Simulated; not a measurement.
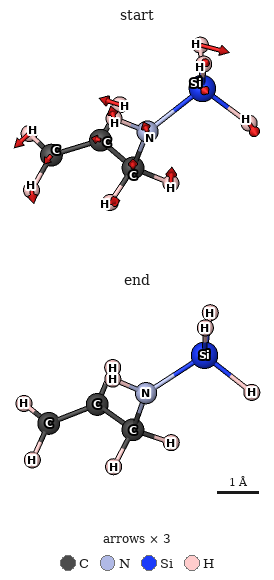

The structure of C$_{3}$H$_{9}$NSi before (top) and after (bottom) a relaxation, at one scale. The red arrows give the displacements, 3 times their true length.

The picture is a ball-and-stick view, seen from a free direction.

The start comes from GFN2-xTB.

All numbers below come from RKS PBE0-D4/def2-TZVP.

Input file:
```yaml
crystal:
  periodic: [false, false, false]
  atoms:
    - {symbol: C, position_ang: [-2.485560, -0.276740, 0.335860]}
    - {symbol: C, position_ang: [-1.304220, -0.065060, -0.212650]}
    - {symbol: C, position_ang: [-0.076070, -0.879070, 0.068220]}
    - {symbol: N, position_ang: [1.011520, -0.076510, 0.587050]}
    - {symbol: Si, position_ang: [2.079730, 0.826330, -0.412910]}
    - {symbol: H, position_ang: [-2.653520, -1.094120, 1.018580]}
    - {symbol: H, position_ang: [-3.337630, 0.345610, 0.120300]}
    - {symbol: H, position_ang: [-1.146440, 0.764480, -0.889690]}
    - {symbol: H, position_ang: [0.272200, -1.341160, -0.860370]}
    - {symbol: H, position_ang: [-0.311580, -1.675850, 0.783290]}
    - {symbol: H, position_ang: [0.771100, 0.318490, 1.484650]}
    - {symbol: H, position_ang: [2.631840, -0.141150, -1.361750]}
    - {symbol: H, position_ang: [1.481740, 1.932720, -1.180790]}
    - {symbol: H, position_ang: [3.066900, 1.362020, 0.520220]}
basis:
  gaussian: {orbitals: def2-TZVP}
hamiltonian: {xc: pbe0, dispersion: d4}
relax: {f_tol: 0.005, max_steps: 150}
```

### What changed between the two?

Over 11 accepted moves (15 points after the start) the energy falls by 4.76 kJ/mol. Largest force component: 0.44 eV/Å at the start, 0.0026 eV/Å at the end. The line search rejected the trial steps at points 3, 5, 12, 14 of the run, counted from 0. The largest moves after the best rigid fit, 0.25 Å, are those of H12 and H13. By element the largest moves are H 0.25 Å, N 0.11 Å, Si 0.11 Å, C 0.10 Å. Among the contacts that change: Si5–H12 1.463 → 1.488 Å, Si5–H13 1.474 → 1.495 Å, C1–H6 1.078 → 1.086 Å, C1–H7 1.077 → 1.084 Å. Among the angles between lasting bonds that change: N4–Si5–H14 103.9° → 107.4°, N4–Si5–H12 105.3° → 108.5°, H12–Si5–H14 113.7° → 111.0°.

The PBE0-D4/def2-TZVP relaxation behind this (14 atoms in its input) took 67 s on 4 threads (processor not recorded). The program was a development build.
